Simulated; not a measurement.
# LiP2: a trial structure relaxed, part 3 of 3

Where does this trial cell of LiP2 go when cell and atoms are let free?

DFT PBE, scalar-relativistic, plane waves, PAW. Earlier steps stand in the parts before.

## Step 6: Relaxing again on a mesh for the new cell

Input file input.yaml:

```yaml
crystal:
  lattice:
    - [5.0791172569, 0.0, 0.0]
    - [0.0, 5.0791172569, 0.0]
    - [0.0, 0.0, 2.1860035622]
  atoms:
    - { symbol: Li, position: [0.0, 0.0, 0.0] }
    - { symbol: P, position: [0.5, 0.0, 0.0] }
    - { symbol: P, position: [0.0, 0.5, 0.0] }
basis:
  ecutwfc: 420
kpoints:
  mp_grid: { grid: [10, 10, 20] }
hamiltonian:
  xc: pbe
scf:
  occupations: { method: gaussian, width: 0.1 }
output:
  forces: true
  stress: true
  eigenvalues: true
  write_density: true
  write_potential: true
  elf: true
  volumetric_format: npy
relax:
  adjacent_minimum: "off"
  f_tol: 0.01
  max_steps: 80
  cell: { stress_tol: 0.05 }
```

The run is started by

```sh
$ dft run input.yaml --threads 1 --pin off --max-ram 2048MiB --backend cpu --events-out ev --progress --plain --runs-dir out
```

Log:

```text
Warning: RAYON_NUM_THREADS=1 ignored (pool sized by the plan → 1); use --threads N
Engine: dft, aarch64-unknown-linux-gnu
Pseudopotentials: kind: paw
Pseudopotential: Li, paw, valence charge 3, recommended cutoff 420 eV (normal), Li.paw
Pseudopotential: P, paw, valence charge 5, recommended cutoff 420 eV (normal), P.paw
Functional definition: PBE
  parameter kappa = 0.804
  parameter beta = 0.06672455060314922
  exchange = pbe_x(kappa = kappa, mu = beta*pi^2/3)
  correlation = pbe_c(beta = beta)
Crystal: 3 atoms, lattice volume = 56.393 Å³
Basis set: ecut = 420 eV, 1111 PW (Γ), exchange–correlation on 72×72×30 points (8 copies of the dense FFT grid, shifted against one another)
Bands: 11, of which v1, the nominal top of the filled ones, is band 7 counted from 1 (6 counted from 0)
Symmetry: 16 space group operations
Space group: P4/mmm (ITA 123), of the structure as read, at distance tolerance 3.8e-5 Å
k-points: 231 of 2000
Non-local potential: Li, projectors of the file, l = 0: 3, l = 1: 2, l = 2: 1
Non-local potential: P, projectors of the file, l = 0: 2, l = 1: 2, l = 2: 2
PAW form: soft (Blöchl's): semilocal exchange-correlation on the pseudo side does not see the compensation charge
PAW one-centre angular grid: Li, 110 points (default); XC on 64 Gauss nodes
PAW one-centre angular grid: P, 110 points (default); XC on 64 Gauss nodes
Initial density: superposition of atomic densities (neutral atoms: chi_scale 0, normalization atom), corrected by the library's trained network
Initial wavefunctions: pseudopotential atomic-orbital guess
Functional: x = pbe(κ = 0.804, μ = 0.2195149727645171), c = pbe(β = 0.06672455060314922)
SCF iter   1: F=—  HF=-1715.086496 eV  |F-HF|=—  |Δ(HF+E_count)|=         —  Δρ=4.03e-3  dr2=1.43e-2  ethr=1.77e-3  ⟨swp⟩=6.7  Hψ=19578  notcnv=0
preconditioner: auto → LDOS  [metal: Δε(μ)=0.018 eV  Ē_g=9.321 eV  σ=0.100 eV  W_gap=0.10  n_scr=8 (ndim 8)  ℏωp=16.4 eV  f_vac=0.017  D(μ)=1.14/eV (n_scr^D=8)  β→1.0]
SCF iter   2: F=—  HF=-1715.082947 eV  |F-HF|=—  |Δ(HF+E_count)|=   3.55e-3  Δρ=1.45e-3  dr2=1.48e-3  ethr=1.10e-4  ⟨swp⟩=2.3  Hψ=5856  notcnv=0  defer=18
SCF iter   3: F=—  HF=-1715.082686 eV  |F-HF|=—  |Δ(HF+E_count)|=   2.61e-4  Δρ=1.43e-4  dr2=1.53e-5  ethr=1.14e-5  ⟨swp⟩=2.3  Hψ=3505  notcnv=0  defer=19
SCF iter   4: F=—  HF=-1715.082783 eV  |F-HF|=—  |Δ(HF+E_count)|=   9.67e-5  Δρ=1.46e-5  dr2=2.02e-7  ethr=1.18e-7  ⟨swp⟩=2.4  Hψ=3960  notcnv=0  defer=19
iter 5 did not close the SCF: its close was put off for the readings that it lacked (scf_convergence_deferred on its scf_iter line)
SCF iter   5: F=-1715.082783 eV  HF=-1715.082783 eV  |F-HF|=2.30e-9  |Δ(HF+E_count)|=   1.72e-7  Δρ=2.92e-6  dr2=3.72e-9  ethr=1.55e-9  ⟨swp⟩=2.3  Hψ=4063  notcnv=0  defer=19
SCF iter   6: F=-1715.082783 eV  HF=-1715.082783 eV  |F-HF|=2.86e-11  |Δ(HF+E_count)|=   2.85e-9  Δρ=4.15e-7  dr2=1.26e-10  ethr=2.86e-11  ⟨swp⟩=8.5  Hψ=18949  notcnv=0
SCF 1 converged in 6 iterations: F = -1715.082783 eV  dr2 = 1.26e-10
relax step   1: F+E_penalty+E_count = -1715.08278282 eV  Δ(F+E_penalty+E_count) = +0.000e0 eV  max|allowed force component| = 2.909e-30 eV/Å  Δτ_max = 0.0000 Å  P = +1.727 GPa  Ω = 56.393 Å³  (6 SCF iters, dr2 threshold 1.00e-7 eV, accepted)
Crystal: 3 atoms, lattice volume = 56.967 Å³
Initial density: handed on by an earlier stage of this run
Initial wavefunctions: those handed on with the density
iter 1 solved again at ethr=4.05e-6 eV; its pass at ethr=3.10e-3 eV (dr2=5.26e-4 eV) is discarded
SCF iter   1: F=—  HF=-1715.093459 eV  |F-HF|=—  |Δ(HF+E_count)|=         —  Δρ=9.89e-4  dr2=8.01e-4  ethr=4.05e-6  ⟨swp⟩=3.0  Hψ=21648  notcnv=0
eigensolver tolerance schedule calibrated: the retry pair's looser diagonalisation under-reported the residual by θ = 0.34 (0.12/decade); ethr = c·dr2/N_el runs at the constant in force after the calibration composes with the one it found (an armed cap, an earlier calibration), c = 7.1e-2
preconditioner: auto → LDOS  [metal: Δε(μ)=0.013 eV  Ē_g=9.228 eV  σ=0.100 eV  W_gap=0.07  n_scr=8 (ndim 8)  ℏωp=16.3 eV  f_vac=0.011  D(μ)=1.24/eV (n_scr^D=8)  β→1.0]
SCF iter   2: F=—  HF=-1715.093134 eV  |F-HF|=—  |Δ(HF+E_count)|=   3.25e-4  Δρ=3.75e-4  dr2=7.13e-5  ethr=4.05e-6  ⟨swp⟩=2.0  Hψ=3922  notcnv=0
SCF iter   3: F=—  HF=-1715.093207 eV  |F-HF|=—  |Δ(HF+E_count)|=   7.22e-5  Δρ=5.80e-5  dr2=2.73e-6  ethr=3.88e-7  ⟨swp⟩=2.2  Hψ=4109  notcnv=0
SCF iter   4: F=-1715.093207 eV  HF=-1715.093207 eV  |F-HF|=1.22e-8  |Δ(HF+E_count)|=   6.59e-7  Δρ=7.62e-6  dr2=4.58e-8  ethr=1.63e-9  ⟨swp⟩=13.3  Hψ=21900  notcnv=0
SCF 2 converged in 4 iterations: F = -1715.093207 eV  dr2 = 4.58e-8
  Residual-converged pass: ⟨swp⟩=1.0  Hψ=3472  notcnv=0  max |occ|·‖R‖ = 7.1e-9 eV (tolerance 1.0e-8 eV)  dr2=4.58e-8  dr2_onsite=6.16e-10  max |Δocc| = 4.3e-10
relax step   2: F+E_penalty+E_count = -1715.09320725 eV  Δ(F+E_penalty+E_count) = -1.042e-2 eV  max|allowed force component| = 5.752e-31 eV/Å  Δτ_max = 0.0000 Å  P = +0.654 GPa  Ω = 56.967 Å³  energy of the carried Pulay correction = -5.418e-5 eV  (4 SCF iters, dr2 threshold 3.00e-7 eV, accepted)
Crystal: 3 atoms, lattice volume = 57.292 Å³
iter 1 solved again at ethr=1.42e-6 eV; its pass at ethr=3.10e-3 eV (dr2=1.85e-4 eV) is discarded
SCF iter   1: F=—  HF=-1715.095224 eV  |F-HF|=—  |Δ(HF+E_count)|=         —  Δρ=5.97e-4  dr2=2.94e-4  ethr=1.42e-6  ⟨swp⟩=3.1  Hψ=21380  notcnv=0
eigensolver tolerance schedule calibrated: the retry pair's looser diagonalisation under-reported the residual by θ = 0.37 (0.11/decade); ethr = c·dr2/N_el runs at the constant in force after the calibration composes with the one it found (an armed cap, an earlier calibration), c = 8.0e-2
preconditioner: auto → LDOS  [metal: Δε(μ)=0.007 eV  Ē_g=9.193 eV  σ=0.100 eV  W_gap=0.04  n_scr=8 (ndim 8)  ℏωp=16.3 eV  f_vac=0.011  D(μ)=1.30/eV (n_scr^D=8)  β→1.0]
SCF iter   2: F=—  HF=-1715.095189 eV  |F-HF|=—  |Δ(HF+E_count)|=   3.49e-5  Δρ=2.29e-4  dr2=2.66e-5  ethr=1.42e-6  ⟨swp⟩=2.0  Hψ=3841  notcnv=0
preconditioner: auto → none  [metal: Δε(μ)=0.007 eV  Ē_g=9.197 eV  σ=0.100 eV  W_gap=0.04  n_scr=8 (ndim 8)  ℏωp=16.3 eV  f_vac=0.009  D(μ)=1.30/eV (n_scr^D=8)  β→0.5]
SCF iter   3: F=—  HF=-1715.095186 eV  |F-HF|=—  |Δ(HF+E_count)|=   3.22e-6  Δρ=4.78e-5  dr2=8.91e-7  ethr=1.65e-7  ⟨swp⟩=2.5  Hψ=4095  notcnv=0
iter 4 did not close the SCF: its close was put off for the readings that it lacked (scf_convergence_deferred on its scf_iter line)
SCF iter   4: F=-1715.095186 eV  HF=-1715.095186 eV  |F-HF|=5.04e-8  |Δ(HF+E_count)|=   7.83e-7  Δρ=8.78e-6  dr2=1.01e-7  ethr=5.51e-9  ⟨swp⟩=2.2  Hψ=3756  notcnv=0
iter 5 did not close the SCF: its close was put off for the readings that it lacked (scf_convergence_deferred on its scf_iter line)
SCF iter   5: F=-1715.095186 eV  HF=-1715.095186 eV  |F-HF|=5.92e-10  |Δ(HF+E_count)|=   1.42e-8  Δρ=1.61e-6  dr2=8.31e-10  ethr=6.26e-10  ⟨swp⟩=2.3  Hψ=3688  notcnv=0
SCF iter   6: F=-1715.095186 eV  HF=-1715.095186 eV  |F-HF|=1.36e-12  |Δ(HF+E_count)|=  7.35e-10  Δρ=2.05e-7  dr2=2.67e-11  ethr=5.14e-12  ⟨swp⟩=7.3  Hψ=18098  notcnv=0
SCF 3 converged in 6 iterations: F = -1715.095186 eV  dr2 = 2.67e-11
relax step   3: F+E_penalty+E_count = -1715.09518631 eV  Δ(F+E_penalty+E_count) = -1.979e-3 eV  max|allowed force component| = 1.791e-30 eV/Å  Δτ_max = 0.0000 Å  P = +0.043 GPa  Ω = 57.292 Å³  energy of the carried Pulay correction = -8.498e-5 eV  (6 SCF iters, dr2 threshold 3.00e-7 eV, accepted)
Crystal: 3 atoms, lattice volume = 57.295 Å³
iter 1 solved again at ethr=2.79e-8 eV; its pass at ethr=3.10e-3 eV (dr2=3.63e-6 eV) is discarded
SCF iter   1: F=—  HF=-1715.095127 eV  |F-HF|=—  |Δ(HF+E_count)|=         —  Δρ=7.24e-5  dr2=5.35e-6  ethr=2.79e-8  ⟨swp⟩=2.9  Hψ=21050  notcnv=0
preconditioner: auto → none  [metal: Δε(μ)=0.010 eV  Ē_g=9.193 eV  σ=0.100 eV  W_gap=0.06  n_scr=8 (ndim 8)  ℏωp=16.3 eV  f_vac=0.009  D(μ)=1.31/eV (n_scr^D=8)]
SCF iter   2: F=—  HF=-1715.095207 eV  |F-HF|=—  |Δ(HF+E_count)|=   7.97e-5  Δρ=1.83e-5  dr2=2.23e-7  ethr=2.79e-8  ⟨swp⟩=2.1  Hψ=4018  notcnv=0
iter 3 did not close the SCF: its close was put off for the readings that it lacked (scf_convergence_deferred on its scf_iter line)
SCF iter   3: F=-1715.095207 eV  HF=-1715.095207 eV  |F-HF|=7.39e-10  |Δ(HF+E_count)|=   6.40e-8  Δρ=4.86e-6  dr2=1.18e-8  ethr=1.72e-9  ⟨swp⟩=2.6  Hψ=3873  notcnv=0
iter 4 did not close the SCF: its close was put off for the readings that it lacked (scf_convergence_deferred on its scf_iter line)
SCF iter   4: F=-1715.095207 eV  HF=-1715.095207 eV  |F-HF|=2.90e-10  |Δ(HF+E_count)|=   2.47e-9  Δρ=1.14e-6  dr2=5.34e-10  ethr=9.09e-11  ⟨swp⟩=2.2  Hψ=3818  notcnv=0
iter 5 did not close the SCF: its close was put off for the readings that it lacked (scf_convergence_deferred on its scf_iter line)
SCF iter   5: F=-1715.095207 eV  HF=-1715.095207 eV  |F-HF|=1.36e-12  |Δ(HF+E_count)|=  3.29e-10  Δρ=8.01e-8  dr2=6.10e-12  ethr=4.11e-12  ⟨swp⟩=2.4  Hψ=3740  notcnv=0
SCF iter   6: F=-1715.095207 eV  HF=-1715.095207 eV  |F-HF|=9.09e-13  |Δ(HF+E_count)|=  9.09e-13  Δρ=1.00e-8  dr2=4.84e-14  ethr=1.00e-12  ⟨swp⟩=6.1  Hψ=14687  notcnv=0
SCF 4 converged in 6 iterations: F = -1715.095207 eV  dr2 = 4.84e-14
relax step   4: F+E_penalty+E_count = -1715.09520651 eV  Δ(F+E_penalty+E_count) = -2.021e-5 eV  max|allowed force component| = 5.259e-31 eV/Å  Δτ_max = 0.0000 Å  P = -0.003 GPa  Ω = 57.295 Å³  energy of the carried Pulay correction = -8.552e-5 eV  (6 SCF iters, accepted)
Initial wavefunctions: pseudopotential atomic-orbital guess (no wavefunctions were taken with the density)
iter 1 solved again at ethr=6.45e-7 eV; its pass at ethr=3.10e-3 eV (dr2=8.39e-5 eV) is discarded
SCF iter   1: F=—  HF=-1715.095211 eV  |F-HF|=—  |Δ(HF+E_count)|=         —  Δρ=3.51e-5  dr2=2.60e-8  ethr=6.45e-7  ⟨swp⟩=3.3  Hψ=27195  notcnv=0
eigensolver tolerance schedule: the retry pair's looser diagonalisation over-reported the residual by 3225.62 of it (diagonalisation noise at 2.04 of the residual, at the tolerance the schedule requests for it); recorded, not acted on — ethr = c·dr2/N_el stays at c = 1.0e-1
preconditioner: auto → none  [metal: Δε(μ)=0.011 eV  Ē_g=9.194 eV  σ=0.100 eV  W_gap=0.06  n_scr=8 (ndim 8)  ℏωp=16.3 eV  f_vac=0.009  D(μ)=1.31/eV (n_scr^D=8)]
SCF iter   2: F=—  HF=-1715.095305 eV  |F-HF|=—  |Δ(HF+E_count)|=   9.34e-5  Δρ=1.77e-5  dr2=8.45e-9  ethr=2.00e-10  ⟨swp⟩=3.4  Hψ=5366  notcnv=0
SCF iter   3: F=—  HF=-1715.095308 eV  |F-HF|=—  |Δ(HF+E_count)|=   3.08e-6  Δρ=5.29e-6  dr2=1.00e-9  ethr=6.50e-11  ⟨swp⟩=2.1  Hψ=3889  notcnv=0
SCF iter   4: F=—  HF=-1715.095308 eV  |F-HF|=—  |Δ(HF+E_count)|=   2.97e-7  Δρ=4.88e-7  dr2=1.53e-10  ethr=7.70e-12  ⟨swp⟩=2.1  Hψ=4062  notcnv=0
iter 5 did not close the SCF: its close was put off for the readings that it lacked (scf_convergence_deferred on its scf_iter line)
SCF iter   5: F=-1715.095308 eV  HF=-1715.095308 eV  |F-HF|=1.36e-12  |Δ(HF+E_count)|=  5.99e-10  Δρ=1.83e-7  dr2=2.96e-11  ethr=1.18e-12  ⟨swp⟩=2.5  Hψ=3707  notcnv=0
SCF iter   6: F=-1715.095308 eV  HF=-1715.095308 eV  |F-HF|=2.27e-12  |Δ(HF+E_count)|=  8.64e-12  Δρ=5.55e-8  dr2=1.21e-12  ethr=1.00e-12  ⟨swp⟩=6.8  Hψ=15094  notcnv=0
SCF 5 converged in 6 iterations: F = -1715.095308 eV  dr2 = 1.21e-12
relax step   5: F+E_penalty+E_count = -1715.09530802 eV  Δ(F+E_penalty+E_count) = -1.015e-4 eV  max|allowed force component| = 5.259e-31 eV/Å  Δτ_max = 0.0000 Å  P = +0.001 GPa  Ω = 57.295 Å³  stress off target by 1.62e-2 GPa  SCF on the basis re-selected at this cell (its energy is not comparable with the rows above)  (6 SCF iters)
basis re-selected at this cell: Δ(F+E_penalty+E_count) = -1.015e-4 eV, ΔP = +0.004 GPa vs the last step (what re-selecting the basis moved, of the pressure what is left beyond the Pulay correction that the steps carried, after the strain that the cell walked since its last selection, with what the two solves' SCF thresholds leave and, on support functions, any second-order correction that the steps lacked; it is no measure of the basis error at this ecutwfc). This SCF's stress stands 1.62e-2 GPa from its target on what of the cell is left free (relax.cell.stress_tol is 5.00e-2 GPa) and its largest allowed force component is 5.26e-31 eV/Å (relax.f_tol is 1.00e-2 eV/Å): within both
SCF converged after 6 iterations
Free energy (F): -1715.095308 eV
Harris-Foulkes:  -1715.095308 eV  (|F-HF|=2.27e-12)
Internal energy: -1715.088754 eV  (E = F + TS)
E sigma→0 (E₀):  -1715.092031 eV
Entropy (-TS):   -0.006554 eV (-2.185 meV/atom)
Fermi energy:    4.543296 eV
--- Per-component energies (eV) ---
  E_band       = -92.615819
  E_kinetic    = 159.742704
  E_local      = -293.082382  (includes V_loc(G=0)·N_el)
  E_nonlocal   = 34.582546
  E_hartree    = 83.468783
  E_xc         = -131.955779
  E_vxc        = -133.053860  (∫ρ·V_xc dr)
  E_paw        = -1159.647457  (= ΣΔE_a)
  E_vpaw       = -27.742414  (= ΣTr[D̂ρ^β])
  E_aug_tail   = 0.000015  (compensation charges beyond the density's cutoff)
  E_ewald      = -408.197185
  E_smearing   = -0.006554  (= −TS)
  E_closure    = -0.000000  (closes the sum)
  Σ components = -1715.095308   (vs F -1715.095308, Δ=0.00e0)
--- Forces (eV/Å), atoms counted from 1 ---
  atom   1  Li     0.00000000     0.00000000     0.00000000
  atom   2  P     -0.00000000     0.00000000     0.00000000
  atom   3  P      0.00000000     0.00000000     0.00000000
  max |Σ_I F_I| component: 7.89e-31 eV/Å
--- Stress (GPa, compression-positive) ---
       -0.006240       0.000000       0.000000
        0.000000      -0.006240       0.000000
        0.000000       0.000000       0.016205
  P = ⅓ Tr σ = 0.0012 GPa (0.012 kbar)
--- Band table (eV; the first three rows and the last of 231) ---
  k-point 0: bands = ["-42.1912", "-8.5488", "-7.4623", "-0.1151", "-0.1151", "2.9446", "2.9446", "6.4551", "8.2974", "9.1272", "15.2679"]
  k-point 1: bands = ["-42.1878", "-8.4776", "-7.3914", "-0.0461", "-0.0461", "3.0101", "3.0101", "6.4920", "8.3509", "9.2004", "14.8054"]
  k-point 2: bands = ["-42.1779", "-8.2643", "-7.1788", "0.1606", "0.1606", "3.2062", "3.2062", "6.5993", "8.4919", "9.4195", "13.0809"]
  k-point 230: bands = ["-42.0511", "-1.2155", "-1.2155", "-0.9678", "-0.9678", "4.8571", "5.6328", "5.8160", "7.8178", "8.5467", "9.3110"]
--- Relaxed structure (4 steps of the walk, 4 accepted, 1 SCFs on fresh bases) ---
  F+E_penalty+E_count = -1715.09530802 eV   max|allowed force component| = 5.259e-31 eV/Å   (the final SCF, on the basis selected at the relaxed cell)
  cell:  # Å, volume = 57.2952 Å³
    - [5.082593525348769, 2.3914293404162406e-35, 0.0]
    - [2.3914293404162406e-35, 5.082593525348769, 0.0]
    - [0.0, 0.0, 2.2179280082626223]
  atoms:
    - { symbol: Li, position: [1.8900667273774562e-38, 9.681770379015133e-38, 0.0] }
    - { symbol: P, position: [0.5, 9.797488750079048e-38, 0.0] }
    - { symbol: P, position: [-5.5621963691393706e-37, 0.5, 0.0] }
```

Wall time 98 s (1 thread of Arm Neoverse N1, shared host); peak memory 0.43 GiB.

The steps of the relaxation:

| step | energy from step 1 (eV/cell) | largest force component (eV/Å) | pressure (GPa) | volume (Å³) |
| --- | --- | --- | --- | --- |
| 1 | 0.0000 | 0.0000 | 1.73 | 56.39 |
| 2 | -0.0104 | 0.0000 | 0.65 | 56.97 |
| 3 | -0.0124 | 0.0000 | 0.04 | 57.29 |
| 4 | -0.0124 | 0.0000 | 0.00 | 57.30 |
| 5 | -0.0125 | 0.0000 | 0.00 | 57.30 |

Step 1 is the start. Step 5 repeats the geometry before it on a plane-wave basis chosen anew for that cell, so its energy need not be comparable with the rows above.

|  | before | after | change |
| --- | --- | --- | --- |
| a (Å) | 5.079 | 5.083 | +0.1 % |
| b (Å) | 5.079 | 5.083 | +0.1 % |
| c (Å) | 2.186 | 2.218 | +1.5 % |
| volume (Å³/atom) | 18.80 | 19.10 | +1.6 % |
| shortest distance (Å) | 2.186 | 2.218 | +1.5 % |
| space group (0.01 Å) | P4/mmm | P4/mmm | same |

The run keeps the 16 symmetry operations of the start, so it could not have lowered the symmetry.

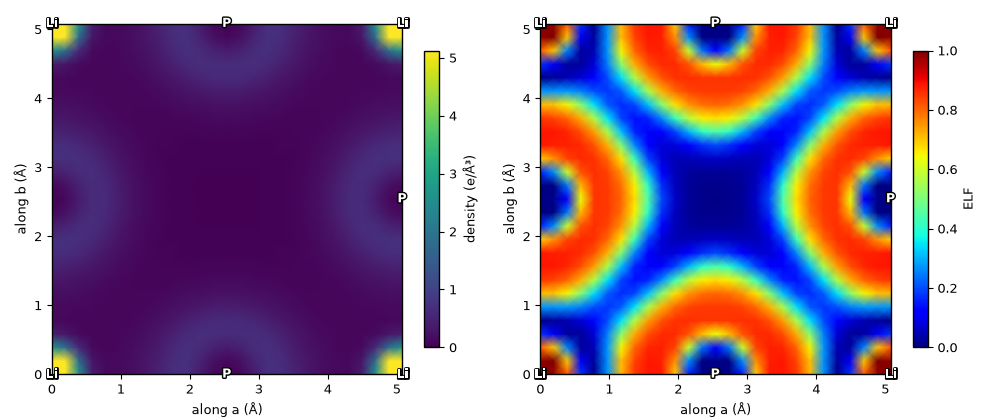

Density (left) and ELF (right) in a lattice plane of the grid's cell (edges 5.08 and 5.08 Å, at 0.000 of the third edge), which holds Li and P. Only atoms in the plane are labelled; the density scale stops at 5.12 e/Å³. Both are smooth fields of the valence electrons: close to the nuclei they are not physical.

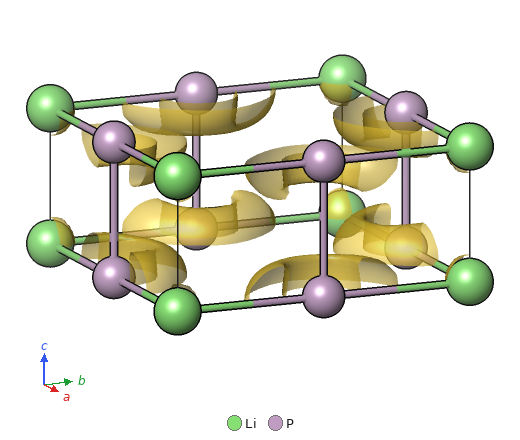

Surface of ELF = 0.79, drawn in one cell.

The highest ELF values outside the cores: 0.89 on the P–Li line, 1.0 Å from P; 0.85 beside P, off the lines to its neighbours, 0.8 Å from P.

## Step 7: Results

This closing draws on all 3 parts. Changes of volume or cell count from the first structure of part 1.

```
                              quantity                                                                      value
symmetry at the end (tolerance 0.05 Å)                                               space group P4/mmm (No. 123)
                     conventional cell  a = 5.083 Å, b = 5.083 Å, c = 2.218 Å, α = 90.00°, β = 90.00°, γ = 90.00°
                                volume                                                              19.10 Å³/atom
     energy over the elements, black P                                                              +0.31 eV/atom
                       gap on the mesh                                                               none (metal)
```

What this shows: The space group P4/mmm (No. 123) is kept, and the volume per atom shrinks by 43.3 % from the first guess. The formation energy is positive, so the separate elements lie lower. No finished test with a distortion of lower symmetry is shown, so the end may be a saddle point.
